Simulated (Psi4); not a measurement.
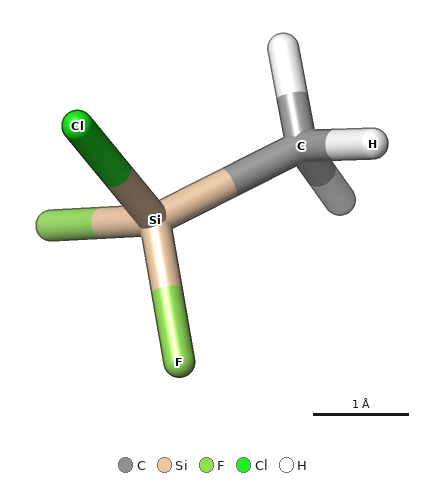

Fig. 1: The structure as given in the input (stick view, seen at a tilt). Bond lengths as drawn: Cl–Si 2.03 Å, C–H 1.09 Å, C–Si 1.83 Å and F–Si 1.58 Å.

Run report: CH$_{3}$ClF$_{2}$Si (charge +1), single-point calculation

- system: CH$_{3}$ClF$_{2}$Si, charge +1, multiplicity 2
- method: B2PLYP/def2-SVP, UKS (Psi4 1.11)

The geometry is that of the parent species in another charge or spin state. The geometry comes from this level: PBE0-D4/def2-TZVP.

Input (ch3clf2si_ase.py):
```python
import numpy as np
from ase.calculators.psi4 import Psi4
from ase.io import read

atoms = read('ch3clf2si.xyz')
calc = Psi4(atoms=atoms, method='b2plyp', basis='def2-SVP', memory='2200MB', num_threads=1, charge=1, multiplicity=2, label='ch3clf2si', reference='uks')
calc.psi4.set_options({'puream': True, 'e_convergence': 1e-09, 'd_convergence': 1e-08, 'scf_type': 'pk', 'dft_radial_points': 99, 'dft_spherical_points': 590, 'num_frozen_docc': 13, 'maxiter': 100})
atoms.calc = calc

print(f'energy: {atoms.get_potential_energy():.6f} eV')
```

File ch3clf2si.xyz:
```
8
CH3ClF2Si
C     -0.808500    -0.299000     0.512200
Si     0.690600     0.151400    -0.439200
F      1.987000    -0.472300     0.219100
F      0.616200    -0.415600    -1.914200
Cl     0.963100     2.158500    -0.560900
H     -0.917100    -1.385400     0.549800
H     -0.740200     0.080400     1.533400
H     -1.698800     0.124800     0.044100
```

Run on 1 thread of AMD EPYC (Zen 5), 32 GiB of memory available, shared host.

Launched with:
```bash
python ch3clf2si_ase.py
```

Output:
```
=> Loading Basis Set <=

    Name: DEF2-SVP
    Role: ORBITAL
    Keyword: BASIS

         ---------------------------------------------------------
                                   SCF
                              UKS Reference
                        1 Threads,   2098 MiB Core
         ---------------------------------------------------------

  ==> Geometry <==

    Molecular point group: c1
    Full point group: C1

    Geometry (in Angstrom), charge = 1, multiplicity = 2:

       Center              X                  Y                   Z               Mass
    ------------   -----------------  -----------------  -----------------  -----------------
         C           -1.579170733429    -0.799748732865     0.993507567973    12.000000000000
         SI          -0.080070733429    -0.349348732865     0.042107567973    27.976926534650
         F            1.216329266571    -0.973048732865     0.700407567973    18.998403162730
         F           -0.154470733429    -0.916348732865    -1.432892432027    18.998403162730
         CL           0.192429266571     1.657751267135    -0.079592432027    34.968852682000
         H           -1.687770733429    -1.886148732865     1.031107567973     1.007825032230
         H           -1.510870733429    -0.420348732865     2.014707567973     1.007825032230
         H           -2.469470733429    -0.375948732865     0.525407567973     1.007825032230

  Running in c1 symmetry.

  Rotational constants: A =      0.12511  B =      0.08022  C =      0.07680 [cm^-1]
  Rotational constants: A =   3750.73729  B =   2404.86574  C =   2302.36457 [MHz]
  Nuclear repulsion =  314.840916704480094

  Charge       = 1
  Multiplicity = 2
  Electrons    = 57
  Nalpha       = 29
  Nbeta        = 28

  ==> Algorithm <==

  SCF Algorithm Type is PK.
  DIIS enabled.
  MOM disabled.
  Fractional occupation disabled.
  Guess Type is SAD.
  Energy threshold   = 1.00e-09
  Density threshold  = 1.00e-08
  Integral threshold = 1.00e-12

  ==> Primary Basis <==

  Basis Set: DEF2-SVP
    Blend: DEF2-SVP
    Number of shells: 43
    Number of basis functions: 93
    Number of Cartesian functions: 98
    Spherical Harmonics?: true
    Max angular momentum: 2

  ==> DFT Potential <==

   => LibXC <=

    Version 7.1.2

   => Composite Functional: B2PLYP <=

    B2PLYP Double Hybrid Exchange-Correlation Functional

    Deriv               =              1
    GGA                 =           TRUE
    Meta                =          FALSE

    Exchange Hybrid     =           TRUE
    MP2 Hybrid          =           TRUE

   => Exchange Functionals <=

    0.4700     XC_GGA_X_B88

   => Exact (HF) Exchange <=

    0.5300               HF

   => Correlation Functionals <=

    0.7300     XC_GGA_C_LYP

   => MP2 Correlation <=

    0.2700       MP2

   => LibXC Density Thresholds  <==

    XC_GGA_C_LYP:  1.00E-14
    XC_GGA_X_B88:  1.00E-15

   => Molecular Quadrature <=

    Radial Scheme          =       TREUTLER
    Pruning Scheme         =           NONE
    Nuclear Scheme         =       TREUTLER

    Blocking Scheme        =         OCTREE
    BS radius alpha        =              1
    Pruning alpha          =              1
    Radial Points          =             99
    Spherical Points       =            590
    Total Points           =         441314
    Total Blocks           =           3186
    Max Points             =            256
    Max Functions          =             90
    Weights Tolerance      =       1.00E-15

  ==> Integral Setup <==

  Using in-core PK algorithm.
   Calculation information:
      Number of atoms:                   8
      Number of AO shells:              43
      Number of primitives:             87
      Number of atomic orbitals:        98
      Number of basis functions:        93

      Integral cutoff                 1.00e-12
      Number of threads:                 1

  Performing in-core PK
  Using 19110012 doubles for integral storage.
  We computed 385910 shell quartets total.
  Whereas there are 447931 unique shell quartets.

  ==> DiskJK: Disk-Based J/K Matrices <==

    J tasked:                  Yes
    K tasked:                  Yes
    wK tasked:                  No
    Memory [MiB]:              717
    Schwarz Cutoff:          1E-12

  Cached 100.0% of DFT collocation blocks in 0.836 [GiB].

  Minimum eigenvalue in the overlap matrix is 1.0801313639E-02.
  Reciprocal condition number of the overlap matrix is 2.0685752748E-03.
    Using symmetric orthogonalization.

  ==> Pre-Iterations <==

  SCF Guess: Superposition of Atomic Densities via on-the-fly atomic UHF (no occupation information).

   -------------------------
    Irrep   Nso     Nmo
   -------------------------
     A         93      93
   -------------------------
    Total      93      93
   -------------------------

  ==> Iterations <==

                        Total Energy        Delta E     RMS |[F,P]|

   @UKS iter SAD:  -987.80753825079398   -9.87808e+02   0.00000e+00
   @UKS iter   1:  -987.70713450138942    1.00404e-01   7.01945e-03 ADIIS/DIIS
   @UKS iter   2:  -987.57239904922062    1.34735e-01   8.87315e-03 ADIIS/DIIS
   @UKS iter   3:  -987.90594804536636   -3.33549e-01   1.16300e-03 ADIIS/DIIS
   @UKS iter   4:  -987.91346637502352   -7.51833e-03   3.92542e-04 ADIIS/DIIS
   @UKS iter   5:  -987.91443670751562   -9.70332e-04   1.63593e-04 ADIIS/DIIS
   @UKS iter   6:  -987.91471079138398   -2.74084e-04   8.66841e-05 DIIS
   @UKS iter   7:  -987.91488243313654   -1.71642e-04   4.09896e-05 DIIS
   @UKS iter   8:  -987.91498004564778   -9.76125e-05   3.10744e-05 DIIS
   @UKS iter   9:  -987.91502319482629   -4.31492e-05   2.80318e-05 DIIS
   @UKS iter  10:  -987.91504869726214   -2.55024e-05   2.09729e-05 DIIS
   @UKS iter  11:  -987.91506364402142   -1.49468e-05   1.09291e-05 DIIS
   @UKS iter  12:  -987.91506888230288   -5.23828e-06   3.29997e-06 DIIS
   @UKS iter  13:  -987.91506937061968   -4.88317e-07   6.43947e-07 DIIS
   @UKS iter  14:  -987.91506937703468   -6.41501e-09   3.75941e-07 DIIS
   @UKS iter  15:  -987.91506937845691   -1.42222e-09   1.45070e-07 DIIS
   @UKS iter  16:  -987.91506937860527   -1.48361e-10   5.55174e-08 DIIS
   @UKS iter  17:  -987.91506937867075   -6.54836e-11   2.97487e-08 DIIS
   @UKS iter  18:  -987.91506937868417   -1.34150e-11   1.62985e-08 DIIS
   @UKS iter  19:  -987.91506937869735   -1.31877e-11   1.24485e-08 DIIS
   @UKS iter  20:  -987.91506937870884   -1.14824e-11   1.13077e-08 DIIS
   @UKS iter  21:  -987.91506937872964   -2.08047e-11   9.78948e-09 DIIS
  Energy and wave function converged.

  ==> Post-Iterations <==

   Electrons on quadrature grid:
      Nalpha   =   29.0000008905 ; deviation = 8.905e-07
      Nbeta    =   28.0000009062 ; deviation = 9.062e-07
      Ntotal   =   57.0000017967 ; deviation = 1.797e-06

   @Spin Contamination Metric:   1.174106152E-02
   @S^2 Expected:                7.500000000E-01
   @S^2 Observed:                7.617410615E-01
   @S   Expected:                5.000000000E-01
   @S   Observed:                5.000000000E-01

    Orbital Energies [Eh]
    ---------------------

    Alpha Occupied:

       1A   -103.242020     2A    -67.580972     3A    -25.571798
       4A    -25.571742     5A    -10.876066     6A    -10.274545
       7A     -7.929272     8A     -7.914128     9A     -7.909994
      10A     -5.983221    11A     -4.242938    12A     -4.241233
      13A     -4.239892    14A     -1.566517    15A     -1.544340
      16A     -1.293820    17A     -1.066961    18A     -0.881422
      19A     -0.811270    20A     -0.803331    21A     -0.785903
      22A     -0.759306    23A     -0.746248    24A     -0.732191
      25A     -0.731201    26A     -0.715399    27A     -0.705448
      28A     -0.698586    29A     -0.672801

    Alpha Virtual:

      30A     -0.132330    31A     -0.099396    32A     -0.083531
      33A     -0.073337    34A     -0.020343    35A     -0.009543
      36A      0.005823    37A      0.038294    38A      0.184552
      39A      0.221985    40A      0.260627    41A      0.274856
      42A      0.281181    43A      0.346079    44A      0.369046
      45A      0.410961    46A      0.432751    47A      0.457769
      48A      0.507127    49A      0.514630    50A      0.537445
      51A      0.541314    52A      0.541883    53A      0.594815
      54A      0.624140    55A      0.697683    56A      0.699122
      57A      0.754145    58A      0.769632    59A      0.785803
      60A      0.798359    61A      1.090502    62A      1.099289
      63A      1.137601    64A      1.140215    65A      1.152101
      66A      1.179938    67A      1.265874    68A      1.301255
      69A      1.408764    70A      1.409371    71A      1.603864
      72A      1.637661    73A      1.640043    74A      1.709503
      75A      1.739507    76A      1.841868    77A      1.843561
      78A      2.120678    79A      2.317748    80A      2.324491
      81A      2.594880    82A      2.806927    83A      2.811577
      84A      2.986352    85A      2.999762    86A      3.005795
      87A      3.008496    88A      3.016486    89A      3.108180
      90A      3.131560    91A      3.233358    92A      3.457587
      93A      3.557981

    Beta Occupied:

       1A   -103.235205     2A    -67.580985     3A    -25.571329
       4A    -25.571273     5A    -10.871189     6A    -10.268059
       7A     -7.910916     8A     -7.906356     9A     -7.903367
      10A     -5.983321    11A     -4.242912    12A     -4.241384
      13A     -4.239342    14A     -1.565029    15A     -1.542895
      16A     -1.239916    17A     -1.043704    18A     -0.872301
      19A     -0.800648    20A     -0.799499    21A     -0.770752
      22A     -0.743715    23A     -0.734116    24A     -0.729538
      25A     -0.711248    26A     -0.703095    27A     -0.687094
      28A     -0.637414

    Beta Virtual:

      29A     -0.484153    30A     -0.119740    31A     -0.099007
      32A     -0.077178    33A     -0.066063    34A     -0.017851
      35A     -0.006454    36A      0.015135    37A      0.046331
      38A      0.195108    39A      0.223769    40A      0.266053
      41A      0.275849    42A      0.284513    43A      0.354534
      44A      0.381404    45A      0.421842    46A      0.434933
      47A      0.474521    48A      0.533396    49A      0.538747
      50A      0.545511    51A      0.563314    52A      0.568271
      53A      0.630475    54A      0.638180    55A      0.703280
      56A      0.710658    57A      0.765126    58A      0.792079
      59A      0.804488    60A      0.814969    61A      1.096479
      62A      1.103828    63A      1.138034    64A      1.148981
      65A      1.154279    66A      1.183272    67A      1.266951
      68A      1.304959    69A      1.410932    70A      1.411070
      71A      1.604977    72A      1.640342    73A      1.642179
      74A      1.711197    75A      1.747766    76A      1.847919
      77A      1.854015    78A      2.134163    79A      2.327563
      80A      2.330198    81A      2.601479    82A      2.813836
      83A      2.814702    84A      2.987014    85A      3.000006
      86A      3.006244    87A      3.008972    88A      3.016857
      89A      3.109111    90A      3.132938    91A      3.234324
      92A      3.458789    93A      3.559084

    Final Occupation by Irrep:
              A
    DOCC [    28 ]
    SOCC [     1 ]
    NA   [    29 ]
    NB   [    28 ]

  @UKS Final Energy:  -987.91506937872964

   => Energetics <=

    Nuclear Repulsion Energy =            314.8409167044800938
    One-Electron Energy =               -1980.2070032729575360
    Two-Electron Energy =                 713.9408966969837138
    DFT Exchange-Correlation Energy =     -36.4898795072359547
    Empirical Dispersion Energy =           0.0000000000000000
    VV10 Nonlocal Energy =                  0.0000000000000000
    Total Energy =                       -987.9150693787296404

  UHF NO Occupations:
  HONO-2 :   27  A 1.9990834
  HONO-1 :   28  A 1.9953318
  HONO-0 :   29  A 1.0000000
  LUNO+0 :   30  A 0.0046682
  LUNO+1 :   31  A 0.0009166
  LUNO+2 :   32  A 0.0001308
  LUNO+3 :   33  A 0.0000463

Computation Completed

Properties will be evaluated at   0.000000,   0.000000,   0.000000 [a0]

Properties computed using the SCF density matrix

 Multipole Moments:

 ------------------------------------------------------------------------------------
     Multipole            Electronic (a.u.)      Nuclear  (a.u.)        Total (a.u.)
 ------------------------------------------------------------------------------------

 L = 1.  Multiply by 2.5417464519 to convert [e a0] to [Debye]
 Dipole X            :          5.1614544           -6.4932927           -1.3318383
 Dipole Y            :          3.1637837           -2.2575169            0.9062668
 Dipole Z            :         -3.2330384            4.1126846            0.8796461
 Magnitude           :                                                    1.8354536

 ------------------------------------------------------------------------------------

	total time  =         20 seconds =       0.33 minutes

   => Loading Basis Set <=

    Name: (DEF2-SVP AUX)
    Role: RIFIT
    Keyword: DF_BASIS_MP2

	 --------------------------------------------------------
	                          DF-MP2
	      2nd-Order Density-Fitted Moller-Plesset Theory
	              UMP2 Wavefunction,   1 Threads

	 --------------------------------------------------------

	 --------------------------------------------------------
	                 NBF =    93, NAUX =   310
	 --------------------------------------------------------
	   CLASS    FOCC     OCC    AOCC    AVIR     VIR    FVIR
	   ALPHA      13      29      16      64      64       0
	    BETA      13      28      15      65      65       0
	 --------------------------------------------------------

	-----------------------------------------------------------
	 ==================> DF-MP2 Energies <====================
	-----------------------------------------------------------
	 Reference Energy          =    -987.9150693787296404 [Eh]
	 Singles Energy            =      -0.0000000000000000 [Eh]
	 Same-Spin Energy          =      -0.2349999729597650 [Eh]
	 Opposite-Spin Energy      =      -0.6481997734772098 [Eh]
	 Correlation Energy        =      -0.8831997464369747 [Eh]
	 Total Energy              =    -988.7982691251665983 [Eh]
	-----------------------------------------------------------
	 ================> DF-SCS-MP2 Energies <==================
	-----------------------------------------------------------
	 SCS Same-Spin Scale       =       0.3333333333333333 [-]
	 SCS Opposite-Spin Scale   =       1.2000000000000000 [-]
	 SCS Same-Spin Energy      =      -0.0783333243199217 [Eh]
	 SCS Opposite-Spin Energy  =      -0.7778397281726518 [Eh]
	 SCS Correlation Energy    =      -0.8561730524925735 [Eh]
	 SCS Total Energy          =    -988.7712424312221628 [Eh]
	-----------------------------------------------------------

    B2PLYP Energy Summary
    ---------------------
    DFT Reference Energy                  =  -987.9150693787296404
    Scaled MP2 Correlation                =    -0.2384639315379832
    @Final double-hybrid DFT total energy =  -988.1535333102676759

	total time  =          0 seconds =       0.00 minutes
```

Standard output:
```
energy: -26889.027246 eV
```

Results in brief:

```tsv
quantity	value
outcome	converged
total energy	−988.153533 hartree
SCF energy	−987.915069 hartree
basis functions	93
⟨S²⟩	0.762
wall time	21 s
peak memory	1.2 GiB
```
